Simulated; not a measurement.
## Electronic structure of C4H7Al in real space

```xyz
12

C     2.5759    0.5790    0.0532
C     1.2132    0.0777    0.2308
C     0.0896   -0.3350    0.3765
C    -1.2734   -0.8371    0.5550
Al   -2.4982    0.0771   -0.7237
H     2.5994    1.2937   -0.7951
H     2.9043    1.0939    0.9795
H     3.2577   -0.2699   -0.1596
H    -1.2926   -1.9301    0.3659
H    -1.6083   -0.6359    1.5933
H    -3.3090   -0.7783   -1.8009
H    -2.6586    1.6650   -0.6749
```

Method: SCF lc_wpbe, Gaussian basis.

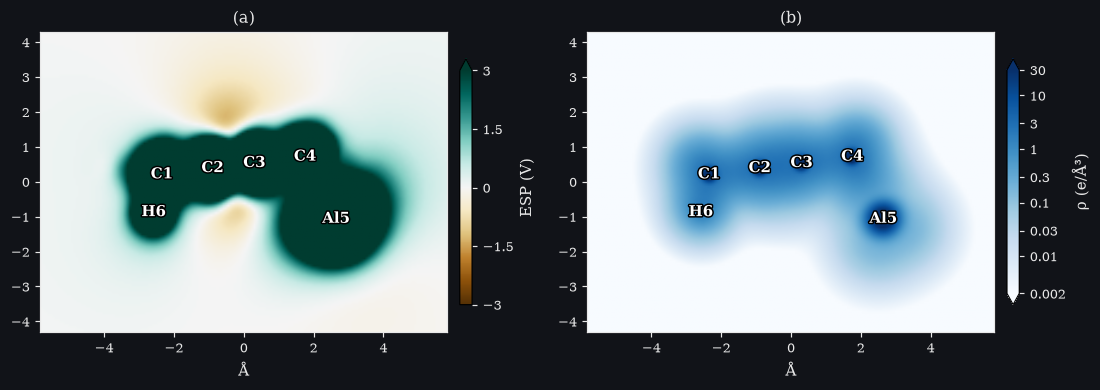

Figure 1. (a) electrostatic potential; (b) electron density on the plane of atoms C3, C4 and Al5.

> What do the fields say about this system?

- Atoms in the plane: C, Al and H.
- C–C (1.21 Å): ρ is about 2.6 e/Å³ halfway.
- C–Al (1.99 Å): ρ at the midpoint is about 0.7 e/Å³.
- C–H (1.11 Å): ρ is about 1.9 e/Å³ halfway.
- In this plane, outside the dense part of the molecule, the potential is most negative (−1.3 V) near C2.

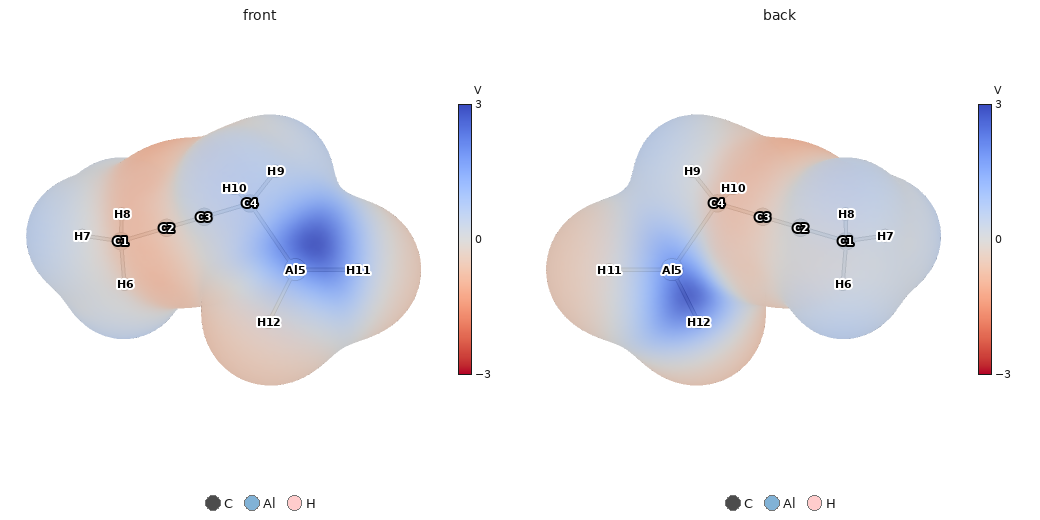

Figure 2. The electrostatic potential painted on the density surface at 0.001 e/bohr³, seen from the front and from behind; the colour scale runs from red (negative) to blue (positive).

> Which sites attract a positive test charge, and which a negative one?

A positive charge is drawn to the negative regions and a negative charge to the positive ones. The most negative region (about −0.9 V) lies over C2 and C3, the most positive (about +2.7 V) over Al5.

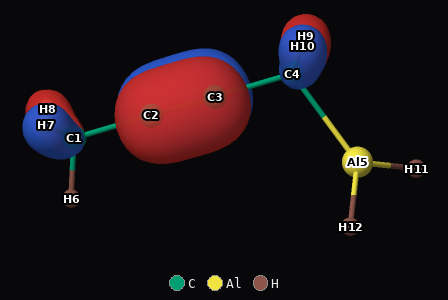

Figure 3. The HOMO−1 at ±0.15 Å⁻³ᐟ² (blue and red are the two phases), seen across its widest extent.

> Where does this orbital lie, and at what energy?

Its weight (Hirshfeld) is mainly on C3 (about 35 %), C2 (about 35 %), C4 (about 5 %) and C1 (about 5 %); π-bonding across C3–C2. Its energy is −9.88 eV.

The run behind this (12 atoms in its input) took 3 s (wall time) on one thread of AMD EPYC 9B14 (Zen 4). The host was shared, so the time is rough. The program was a development build.
